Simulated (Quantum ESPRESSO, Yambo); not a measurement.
# Excitons of InSe (GaSe type monolayer): kernels and approximations, part 2 of 3

Aim: the absorption spectrum of InSe (GaSe type monolayer) with electron-hole interaction, and what each part of the kernel does.

Quantum ESPRESSO 7.5 and Yambo 5.3.0; PBEsol and many-body steps on it, plane waves. Known limits of the many-body steps: not at the basis limit; no spin-orbit coupling; bindings not settled in the k mesh.

So far. Step 4 (Screening and self-energy, 6×6×1 mesh, 166 bands …): The gap on the mesh goes from 1.82 eV to 3.24 eV, a correction of +1.42 eV. Step 5 (Excitons): The lowest state lies at 2.523 eV, 0.791 eV under the direct gap.

## 6. Triplet (no exchange term)

Level of this step: Bethe-Salpeter equation on PBEsol with a scissors shift, plane waves, norm-conserving pseudopotentials (Yambo).

bse3.in

```
optics
bss
bse
em1s
dipoles
rim_cut
rim_w
RandQpts= 3000000
RandGvec= 100 RL
CUTGeo= "slab z"
RandGvecW= 9 RL
Chimod= "HARTREE"
BSKmod= "SEX"
BSEmod= "resonant"
BSSmod= "d"
BSENGexx= 1 RL
BSENGBlk= 6 Ry
% BSEQptR
 1 | 1 |
%
% BSEBands
 41 | 48 |
%
% BEnRange
 0 | 7 | eV
%
% BDmRange
 0.1 | 0.1 | eV
%
BEnSteps= 141
% BLongDir
 1 | 0 | 0 |
%
% BndsRnXs
 1 | 101 |
%
NGsBlkXs= 6 Ry
% LongDrXs
 1 | 1 | 0 |
%
% KfnQP_E
 1.411 | 1.0 | 1.0 |
%
WRbsWF
```

On the command line:

```console
$ OMP_NUM_THREADS=2 mpirun -n 2 yambo -F bse3.in -J bse3,bse2_W -C bse3 > bse3.log
```

The log of the run:

```text
 Yambo, version 5.3.0

 [02] CORE Variables Setup
 =========================

  [... cell, symmetries and grids as in the set-up ...]

  [02.05] Energies & Occupations
  ==============================

  [X] === General ===
  [X] Electronic Temperature                        :  0.000000  0.000000 [eV K]
  [X] Bosonic    Temperature                        :  0.000000  0.000000 [eV K]
  [X] Finite Temperature mode                       : no
  [X] El. density                                   :  0.34937E+24 [cm-3]
  [X] Fermi Level                                   :  0.302991 [eV]

  [X] === Gaps and Widths ===
  [X] Conduction Band Min                           :  1.823101 [eV]
  [X] Valence Band Max                              :  0.000000 [eV]
  [X] Filled Bands                                  :   45
  [X] Empty Bands                                   :   46  166
  [X] Direct Gap                                    :  1.903116 [eV]
  [X] Direct Gap localized at k                     :  1
  [X] Indirect Gap                                  :  1.823101 [eV]
  [X] Indirect Gap between kpts                     :  2  1
  [X] Last valence band width                       :  1.082931 [eV]
  [X] 1st conduction band width                     :  1.483279 [eV]

 [03] Transferred momenta grid and indexing
 ==========================================

 IBZ Q-points                                      :   7
 BZ  Q-points                                      :   36

 K/Q-points units:
 rlu = crystal or reduced units; cc = cartesian coordinates; iku = interal k-units

 Q [1]          [rlu]:  0.000000  0.000000  0.000000
 Q [2]          [rlu]: -0.21741E-17  0.16667       0.0000
 Q [3]          [rlu]: -0.43483E-17  0.33333       0.0000
[...]
[K+QP] === Gaps and Widths ===
  [K+QP] Conduction Band Min                        :  3.234101 [eV]
  [K+QP] Valence Band Max                           :  0.000000 [eV]
  [K+QP] Filled Bands                               :   45
  [K+QP] Empty Bands                                :   46  166
  [K+QP] Direct Gap                                 :  3.314116 [eV]
  [K+QP] Direct Gap localized at k                  :  1
  [K+QP] Indirect Gap                               :  3.234101 [eV]
  [K+QP] Indirect Gap between kpts                  :  2  1
  [K+QP] Last valence band width                    :  1.082931 [eV]
  [K+QP] 1st conduction band width                  :  1.483279 [eV]

  [coarse-grid] Minimum Bare Gap        [ev]:  1.823101
  [coarse-grid] Minimum Gap Correction  [ev]:  1.411000

  Eqp @ K [1]
  -206.5618 -206.5618 -146.2492 -146.2492 -146.2492 -146.2492 -146.2165 -146.2165
  -114.4248 -114.4229  -72.9532  -72.9532  -72.9510  -72.9510  -72.9308  -72.9028
  -46.65164 -46.65164 -46.65163 -46.65163 -46.61941 -46.61941 -46.61941 -46.61941
[...]
Eqp @ K [2]
[...]
Eqp @ K [3]
[...]
Eqp @ K [4]
[...]
Eqp @ K [5]
[...]
Eqp @ K [6]
[...]
Eqp @ K [7]
[...]
18.26556  18.71572  19.76544  19.90131  20.28953  20.38905  20.58528  21.00845
   21.26483  21.35090  21.41265  21.56513  21.72834  21.87107  23.26094  23.40181

 [07] Dipoles
 ============

  [07.01] Setup: observables and procedures
  =========================================

  [WARNING] [r,Vnl^pseudo] included in position and velocity dipoles.

  [WARNING] In case H contains other non local terms, these are neglected

 [08] Static Dielectric Matrix
 =============================

    [09.01.05.03] Main kernel loop
    ==============================

    [09.01.05.04] Wave-Function Phases
    ==================================

    [BSE] WF phases found       :  77.08333 [o/o]

   [09.01.06] BSE solver(s) @q1
   ============================

   [09.01.07] Diago Solver @q1
   ===========================

 [12] Game Over & Game summary
```

The lowest triplet lies at 2.412 eV; without spin-orbit coupling triplets are dark, so no spectrum is read.

## 7. Beyond Tamm-Dancoff

bse4.in, as its differences from bse3.in of step 6:

```diff
@@ -13,5 +13,5 @@
 BSKmod= "SEX"
-BSEmod= "resonant"
+BSEmod= "coupling"
 BSSmod= "d"
-BSENGexx= 1 RL
+BSENGexx= 30 Ry
 BSENGBlk= 6 Ry
```

On the command line:

```console
$ OMP_NUM_THREADS=2 mpirun -n 2 yambo -F bse4.in -J bse4,bse2_W -C bse4 > bse4.log
```

The log of the run:

```text
 Yambo, version 5.3.0

 [02] CORE Variables Setup
 =========================

  [... cell, symmetries and grids as in the set-up ...]

  [02.05] Energies & Occupations
  ==============================

  [X] === General ===
  [X] Electronic Temperature                        :  0.000000  0.000000 [eV K]
  [X] Bosonic    Temperature                        :  0.000000  0.000000 [eV K]
  [X] Finite Temperature mode                       : no
  [X] El. density                                   :  0.34937E+24 [cm-3]
  [X] Fermi Level                                   :  0.302991 [eV]

  [X] === Gaps and Widths ===
  [X] Conduction Band Min                           :  1.823101 [eV]
  [X] Valence Band Max                              :  0.000000 [eV]
  [X] Filled Bands                                  :   45
  [X] Empty Bands                                   :   46  166
  [X] Direct Gap                                    :  1.903116 [eV]
  [X] Direct Gap localized at k                     :  1
  [X] Indirect Gap                                  :  1.823101 [eV]
  [X] Indirect Gap between kpts                     :  2  1
  [X] Last valence band width                       :  1.082931 [eV]
  [X] 1st conduction band width                     :  1.483279 [eV]

 [03] Transferred momenta grid and indexing
 ==========================================

 IBZ Q-points                                      :   7
 BZ  Q-points                                      :   36

 K/Q-points units:
 rlu = crystal or reduced units; cc = cartesian coordinates; iku = interal k-units

 Q [1]          [rlu]:  0.000000  0.000000  0.000000
 Q [2]          [rlu]: -0.21741E-17  0.16667       0.0000
 Q [3]          [rlu]: -0.43483E-17  0.33333       0.0000
[...]
[K+QP] Valence Band Max                           :  0.000000 [eV]
  [K+QP] Filled Bands                               :   45
  [K+QP] Empty Bands                                :   46  166
  [K+QP] Direct Gap                                 :  3.314116 [eV]
  [K+QP] Direct Gap localized at k                  :  1
  [K+QP] Indirect Gap                               :  3.234101 [eV]
  [K+QP] Indirect Gap between kpts                  :  2  1
  [K+QP] Last valence band width                    :  1.082931 [eV]
  [K+QP] 1st conduction band width                  :  1.483279 [eV]

  [coarse-grid] Minimum Bare Gap        [ev]:  1.823101
  [coarse-grid] Minimum Gap Correction  [ev]:  1.411000

  Eqp @ K [1]
  -206.5618 -206.5618 -146.2492 -146.2492 -146.2492 -146.2492 -146.2165 -146.2165
  -114.4248 -114.4229  -72.9532  -72.9532  -72.9510  -72.9510  -72.9308  -72.9028
  -46.65164 -46.65164 -46.65163 -46.65163 -46.61941 -46.61941 -46.61941 -46.61941
[...]
Eqp @ K [2]
[...]
Eqp @ K [3]
[...]
Eqp @ K [4]
[...]
Eqp @ K [5]
[...]
Eqp @ K [6]
[...]
Eqp @ K [7]
[...]
18.26556  18.71572  19.76544  19.90131  20.28953  20.38905  20.58528  21.00845
   21.26483  21.35090  21.41265  21.56513  21.72834  21.87107  23.26094  23.40181

 [07] Dipoles
 ============

  [07.01] Setup: observables and procedures
  =========================================

  [WARNING] [r,Vnl^pseudo] included in position and velocity dipoles.

  [WARNING] In case H contains other non local terms, these are neglected

 [08] Static Dielectric Matrix
 =============================

    [09.01.05.03] Main kernel loop
    ==============================

    [09.01.05.04] Wave-Function Phases
    ==================================

    [BSE] WF phases found       :  77.08333 [o/o]

   [09.01.06] BSE solver(s) @q1
   ============================

   [09.01.07] Diago Solver @q1
   ===========================

   [WARNING] Parallel non-herm diag not yet implemented. Switching to LK

 [12] Game Over & Game summary
```

Numbers from this step:

| Property | Result |
| --- | --- |
| transitions in the window | 540 |
| direct gap of the transition levels | 3.314 eV |
| lowest state | 2.515 eV |
| first strong exciton (over a fiftieth of the strongest listed) | 2.617 eV |
| binding of the lowest state below the direct gap | 0.7996 eV |

The lowest state lies at 2.515 eV, 0.800 eV under the direct gap.

The Im polarisability of the sheet has structure finer than the step of the table below, so its rows give means over 0.5 eV, whole bins alone (the curve runs from 0 to 7 eV). Peaks (eV: height): BSE 2.60: 15.3, 3.80: 37.4, 4.20: 33.4, 4.85: 17.3; no electron-hole interaction 3.50: 11.0, 5.15: 31.4, 5.70: 20.5.

Sheet polarisability (bohr); field along x; broadening 0.1 eV; transition window only. Limits: finite bands, cutoff and mesh; no spin-orbit coupling; exciton not shown settled in the k mesh. The Im polarisability of the sheet by photon energy; means over each step:

| photon energy (eV) | BSE | no electron-hole interaction |
| --- | --- | --- |
| 0.5 | 0.0564 | 0.0240 |
| 1.0 | 0.131 | 0.0518 |
| 1.5 | 0.269 | 0.0891 |
| 2.0 | 0.725 | 0.149 |
| 2.5 | 7.42 | 0.276 |
| 3.0 | 3.86 | 0.867 |
| 3.5 | 12.9 | 5.72 |
| 4.0 | 28.2 | 2.77 |
| 4.5 | 12.4 | 9.45 |
| 5.0 | 10.6 | 24.4 |
| 5.5 | 4.89 | 16.1 |
| 6.0 | 4.75 | 14.0 |
| 6.5 | 1.97 | 10.3 |

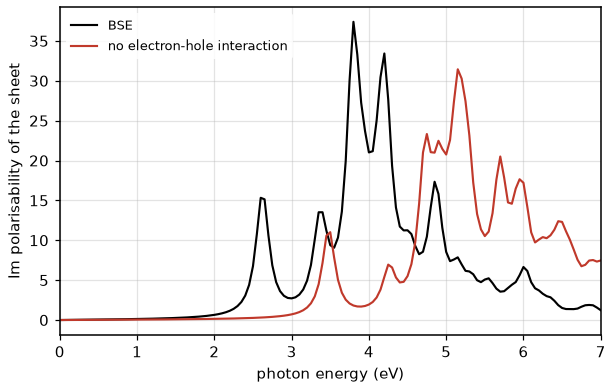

Im polarisability of the sheet, plotted against photon energy.

## 8. Finite momentum (q 2)

bse5.in

```
optics
bss
bse
em1s
dipoles
rim_cut
rim_w
RandQpts= 3000000
RandGvec= 100 RL
CUTGeo= "slab z"
RandGvecW= 9 RL
Chimod= "HARTREE"
BSKmod= "SEX"
BSEmod= "resonant"
BSSmod= "d"
BSENGexx= 30 Ry
BSENGBlk= 6 Ry
% BSEQptR
 2 | 2 |
%
% BSEBands
 41 | 47 |
%
% BEnRange
 0 | 6 | eV
%
% BDmRange
 0.1 | 0.1 | eV
%
BEnSteps= 121
% BLongDir
 1 | 0 | 0 |
%
% BndsRnXs
 1 | 101 |
%
NGsBlkXs= 6 Ry
% LongDrXs
 1 | 1 | 0 |
%
% KfnQP_E
 1.411 | 1.0 | 1.0 |
%
WRbsWF
```

On the command line:

```console
$ OMP_NUM_THREADS=2 mpirun -n 2 yambo -F bse5.in -J bse5,bse2_W -C bse5 > bse5.log
```

The log of the run:

```text
 Yambo, version 5.3.0

 [02] CORE Variables Setup
 =========================

  [... cell, symmetries and grids as in the set-up ...]

  [02.05] Energies & Occupations
  ==============================

  [X] === General ===
  [X] Electronic Temperature                        :  0.000000  0.000000 [eV K]
  [X] Bosonic    Temperature                        :  0.000000  0.000000 [eV K]
  [X] Finite Temperature mode                       : no
  [X] El. density                                   :  0.34937E+24 [cm-3]
[...]
[07] Dipoles
 ============

  [07.01] Setup: observables and procedures
  =========================================

  [WARNING] [r,Vnl^pseudo] included in position and velocity dipoles.

  [WARNING] In case H contains other non local terms, these are neglected

 [08] Static Dielectric Matrix
 =============================

    [09.01.05.03] Main kernel loop
    ==============================

    [09.01.05.04] Wave-Function Phases
    ==================================

    [BSE] WF phases found       :  76.19048 [o/o]

   [09.01.06] BSE solver(s) @q2
   ============================

   [09.01.07] Diago Solver @q2
   ===========================

 [12] Game Over & Game summary
```

Numbers from this step:

```yaml
transitions_in_the_window: 360
lowest_state: 2.425 eV
first_strong_exciton_over_a_fiftieth_of_the_strongest_listed: 3.088 eV
```

The lowest state lies at 2.425 eV.

## 9. Finite momentum (q 3)

bse6.in, as its differences from bse5.in of step 8:

```diff
@@ -18,3 +18,3 @@
 % BSEQptR
- 2 | 2 |
+ 3 | 3 |
 %
```

On the command line:

```console
$ OMP_NUM_THREADS=2 mpirun -n 2 yambo -F bse6.in -J bse6,bse2_W -C bse6 > bse6.log
```

The log of the run:

```text
 Yambo, version 5.3.0

 [02] CORE Variables Setup
 =========================

  [... cell, symmetries and grids as in the set-up ...]

  [02.05] Energies & Occupations
  ==============================

  [X] === General ===
  [X] Electronic Temperature                        :  0.000000  0.000000 [eV K]
  [X] Bosonic    Temperature                        :  0.000000  0.000000 [eV K]
  [X] Finite Temperature mode                       : no
  [X] El. density                                   :  0.34937E+24 [cm-3]
[...]
[07] Dipoles
 ============

  [07.01] Setup: observables and procedures
  =========================================

  [WARNING] [r,Vnl^pseudo] included in position and velocity dipoles.

  [WARNING] In case H contains other non local terms, these are neglected

 [08] Static Dielectric Matrix
 =============================

    [09.01.05.03] Main kernel loop
    ==============================

    [09.01.05.04] Wave-Function Phases
    ==================================

    [BSE] WF phases found       :  76.19048 [o/o]

   [09.01.06] BSE solver(s) @q3
   ============================

   [09.01.07] Diago Solver @q3
   ===========================

 [12] Game Over & Game summary
```

This step gave:

```yaml
transitions_in_the_window: 360
lowest_state: 2.731 eV
first_strong_exciton_over_a_fiftieth_of_the_strongest_listed: 2.929 eV
```

The lowest state lies at 2.731 eV.

## 10. RPA with local fields (no direct term)

bse7.in

```
optics
bss
bse
em1s
dipoles
rim_cut
rim_w
RandQpts= 3000000
RandGvec= 100 RL
CUTGeo= "slab z"
RandGvecW= 9 RL
Chimod= "HARTREE"
BSKmod= "HARTREE"
BSEmod= "resonant"
BSSmod= "h"
BSENGexx= 30 Ry
BSENGBlk= 6 Ry
% BSEQptR
 1 | 1 |
%
% BSEBands
 40 | 51 |
%
% BEnRange
 0 | 8 | eV
%
% BDmRange
 0.1 | 0.1 | eV
%
BEnSteps= 161
% BLongDir
 1 | 0 | 0 |
%
% BndsRnXs
 1 | 101 |
%
NGsBlkXs= 6 Ry
% LongDrXs
 1 | 1 | 0 |
%
% KfnQP_E
 1.411 | 1.0 | 1.0 |
%
BSHayTrs= -0.02
```

On the command line:

```console
$ OMP_NUM_THREADS=2 mpirun -n 2 yambo -F bse7.in -J bse7,bse2_W -C bse7 > bse7.log
```

The log of the run:

```text
 Yambo, version 5.3.0

 [02] CORE Variables Setup
 =========================

  [... cell, symmetries and grids as in the set-up ...]

  [02.05] Energies & Occupations
  ==============================

  [X] === General ===
  [X] Electronic Temperature                        :  0.000000  0.000000 [eV K]
  [X] Bosonic    Temperature                        :  0.000000  0.000000 [eV K]
  [X] Finite Temperature mode                       : no
  [X] El. density                                   :  0.34937E+24 [cm-3]
[...]
q_min[ 1 ]:  0.16667      0.55899E-11   0.0000     [rlu]
     0.166667  0.083333  0.000000 [iku]
    q_min[ 2 ]:  0.21741E-17  0.16667       0.0000     [rlu]
     0.21741E-17  0.16667       0.0000     [iku]
    G-vectors :   9

    [09.01.05.02] Main kernel loop
    ==============================

   [09.01.06] BSE solver(s) @q1
   ============================

   [09.01.07] Haydock Solver in the optics basis @q1 using the hermitian scheme
   ============================================================================

   Accuracy (requested)      : -0.020000 [o/o]
   Accuracy (reached)        :  0.014748 [o/o]
   Iterations                :   95

 [12] Game Over & Game summary
```

Numbers from this step:

```
transitions in the window           : 1296
direct gap of the transition levels : 3.314 eV
```

## 11. One G vector in the direct term

bse8.in

```
optics
bss
bse
em1s
dipoles
rim_cut
rim_w
RandQpts= 3000000
RandGvec= 100 RL
CUTGeo= "slab z"
RandGvecW= 9 RL
Chimod= "HARTREE"
BSKmod= "SEX"
BSEmod= "resonant"
BSSmod= "d"
BSENGexx= 30 Ry
BSENGBlk= 1 RL
% BSEQptR
 1 | 1 |
%
% BSEBands
 41 | 47 |
%
% BEnRange
 0 | 6 | eV
%
% BDmRange
 0.1 | 0.1 | eV
%
BEnSteps= 121
% BLongDir
 1 | 0 | 0 |
%
% BndsRnXs
 1 | 101 |
%
NGsBlkXs= 6 Ry
% LongDrXs
 1 | 1 | 0 |
%
% KfnQP_E
 1.411 | 1.0 | 1.0 |
%
WRbsWF
```

On the command line:

```console
$ OMP_NUM_THREADS=2 mpirun -n 2 yambo -F bse8.in -J bse8,bse2_W -C bse8 > bse8.log
```

The log of the run:

```text
 Yambo, version 5.3.0

 [02] CORE Variables Setup
 =========================

  [... cell, symmetries and grids as in the set-up ...]

  [02.05] Energies & Occupations
  ==============================

  [X] === General ===
  [X] Electronic Temperature                        :  0.000000  0.000000 [eV K]
  [X] Bosonic    Temperature                        :  0.000000  0.000000 [eV K]
  [X] Finite Temperature mode                       : no
  [X] El. density                                   :  0.34937E+24 [cm-3]
  [X] Fermi Level                                   :  0.302991 [eV]

  [X] === Gaps and Widths ===
  [X] Conduction Band Min                           :  1.823101 [eV]
  [X] Valence Band Max                              :  0.000000 [eV]
  [X] Filled Bands                                  :   45
  [X] Empty Bands                                   :   46  166
  [X] Direct Gap                                    :  1.903116 [eV]
  [X] Direct Gap localized at k                     :  1
  [X] Indirect Gap                                  :  1.823101 [eV]
  [X] Indirect Gap between kpts                     :  2  1
  [X] Last valence band width                       :  1.082931 [eV]
  [X] 1st conduction band width                     :  1.483279 [eV]

 [03] Transferred momenta grid and indexing
 ==========================================

 IBZ Q-points                                      :   7
 BZ  Q-points                                      :   36

 K/Q-points units:
 rlu = crystal or reduced units; cc = cartesian coordinates; iku = interal k-units

 Q [1]          [rlu]:  0.000000  0.000000  0.000000
 Q [2]          [rlu]: -0.21741E-17  0.16667       0.0000
 Q [3]          [rlu]: -0.43483E-17  0.33333       0.0000
[...]
[K+QP] === Gaps and Widths ===
  [K+QP] Conduction Band Min                        :  3.234101 [eV]
  [K+QP] Valence Band Max                           :  0.000000 [eV]
  [K+QP] Filled Bands                               :   45
  [K+QP] Empty Bands                                :   46  166
  [K+QP] Direct Gap                                 :  3.314116 [eV]
  [K+QP] Direct Gap localized at k                  :  1
  [K+QP] Indirect Gap                               :  3.234101 [eV]
  [K+QP] Indirect Gap between kpts                  :  2  1
  [K+QP] Last valence band width                    :  1.082931 [eV]
  [K+QP] 1st conduction band width                  :  1.483279 [eV]

  [coarse-grid] Minimum Bare Gap        [ev]:  1.823101
  [coarse-grid] Minimum Gap Correction  [ev]:  1.411000

  Eqp @ K [1]
  -206.5618 -206.5618 -146.2492 -146.2492 -146.2492 -146.2492 -146.2165 -146.2165
  -114.4248 -114.4229  -72.9532  -72.9532  -72.9510  -72.9510  -72.9308  -72.9028
  -46.65164 -46.65164 -46.65163 -46.65163 -46.61941 -46.61941 -46.61941 -46.61941
[...]
Eqp @ K [2]
[...]
Eqp @ K [3]
[...]
Eqp @ K [4]
[...]
Eqp @ K [5]
[...]
Eqp @ K [6]
[...]
Eqp @ K [7]
[...]
18.26556  18.71572  19.76544  19.90131  20.28953  20.38905  20.58528  21.00845
   21.26483  21.35090  21.41265  21.56513  21.72834  21.87107  23.26094  23.40181

 [07] Dipoles
 ============

  [07.01] Setup: observables and procedures
  =========================================

  [WARNING] [r,Vnl^pseudo] included in position and velocity dipoles.

  [WARNING] In case H contains other non local terms, these are neglected

 [08] Static Dielectric Matrix
 =============================

    [09.01.05.03] Main kernel loop
    ==============================

    [09.01.05.04] Wave-Function Phases
    ==================================

    [BSE] WF phases found       :  76.19048 [o/o]

   [09.01.06] BSE solver(s) @q1
   ============================

   [09.01.07] Diago Solver @q1
   ===========================

 [12] Game Over & Game summary
```

The run ended normally, though the input holds a fault or crude settings.

The fault put into this input: one G vector in the direct term.

(Continued in part 3 of 3.)

[Paths, hosts, dates, memory and timing lines, banners, echoed tables and standing remarks are left out of the program output.]

[Logs are printed without paths, hosts, clocks, repeated set-up lines and the standing remarks that a program may print on its own settings, such as how far it seeks lower states.]

[Runs of the session that timed out or met a known fault of the program may be left out.]

[Hosts, paths, dates, database ids (printed as entryN), source tags and the programs' standing remarks are cut or masked in the printed files.]
